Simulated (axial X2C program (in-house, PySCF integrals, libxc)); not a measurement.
FlS: relativistic diatomic calculation

System: FlS, single determinant with M_S = 0 and |Λ| = 0.
Method: PBE0, spin-free X2C-1e, Fl dyall-v2z, S dyall-v2z (cores contracted) (axial X2C program (in-house, PySCF integrals, libxc)).

Outcome:

```tsv
quantity	value
outcome	converged
bond length rₑ	2.417 Å
ωₑ	406.5 cm⁻¹
energy at the minimum	−49764.13959 hartree
depth below the fragments	4.23 eV
hardware	1 thread of Arm Neoverse N1, 16 GiB of memory available, shared host
wall time	3.1 s
peak memory	0.32 GiB
```

What is odd here:

This input holds a deliberate oddity: coarse grid (nrad = 30.0) (nth = 6.0). The program ran to the end. Its numbers are those of the input as typed; this run alone doesn't show how far the oddity moves them.

Input file:
```
{"zs": [114, 16], "q": 0, "bas": ["dyall-v2z", "dyall-v2z"], "levels": ["PBE0", "HF", "TPSS", "BP86"], "cc": false, "r0": 2.37, "npts": 10, "nst": 2, "ntry": 6, "opt": {"nrad": 30, "nth": 6}}
```

The line is the task of a batch: nuclear charges, charge, bases, the levels to run, a first guess of the distance and further settings. This report covers PBE0 without spin-orbit coupling. The log is that of the reference distance 2.461 Å, started from orbitals converged before.

Launched within a batch (the task file carries these settings):
```bash
python <driver script> task.json out
```

The program's output:
```
spin-free X2C-1e  PBE0
basis functions 190  fitting functions 1013  grid points 300
iter        total energy     max residual
   1     -49764.138987377     1.79e-05
   2     -49764.138987254     6.35e-05
   3     -49764.138987389     4.13e-06
   4     -49764.138987389     1.44e-06
converged
one-electron -67555.79715384  Coulomb 18170.35047425  exact exchange -188.57229372  xc functional -582.32612246  nuclear repulsion 392.20610838
```

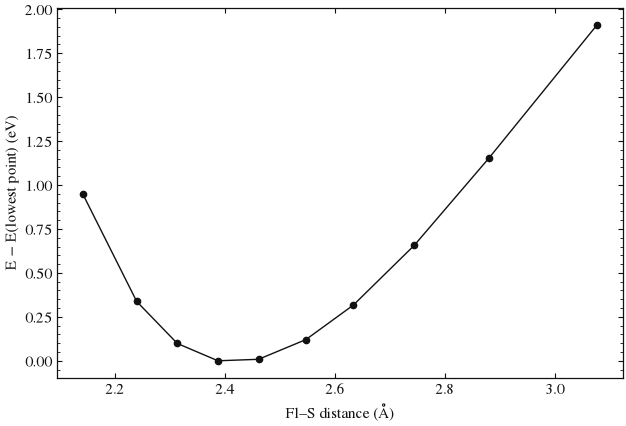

*Energy at 10 bond lengths, for one set of occupations held fixed; the line joins the points.*

A polynomial of degree 6 through 9 points gives rₑ = 2.417 Å, ωₑ = 406.5 cm⁻¹, ωₑxₑ = 0.41 cm⁻¹ and Bₑ = 0.1003 cm⁻¹. The minimum lies 4.23 eV below Fl + S, each computed as one determinant at the same level.
